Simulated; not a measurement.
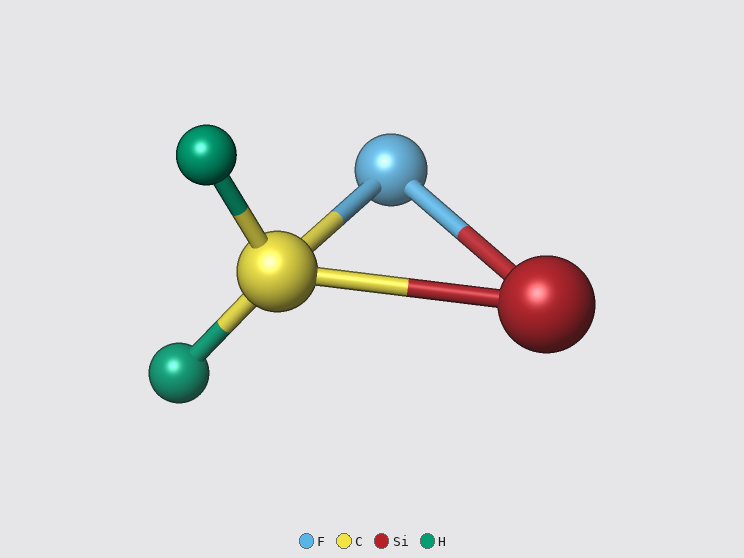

A ball-and-stick model of a molecule.

Charge +1, singlet. The geometry was computed by an optimisation with PBE0-D4/def2-TZVP. No frequency run is at hand to confirm it as a minimum.

### Count the atoms of each element.

CH2FSi(+), 5 atoms: 1 carbon, 2 hydrogen, 1 fluorine and 1 silicon.

### Give the symmetry (Schoenflies symbol).

Cs.

### How many sets of symmetry-equivalent atoms are there?

4: 1 F, 1 C, 1 Si, 2 H.

### How many bonds of each kind are drawn?

2 C–H, 1 C–F, 1 C–Si, 1 F–Si. Sticks follow a distance rule.

Run time: the PBE0-D4/def2-TZVP run behind this (5 atoms in its input) took 10 s on 2 threads of Arm Neoverse V1. The host was shared, and the program was a development build.
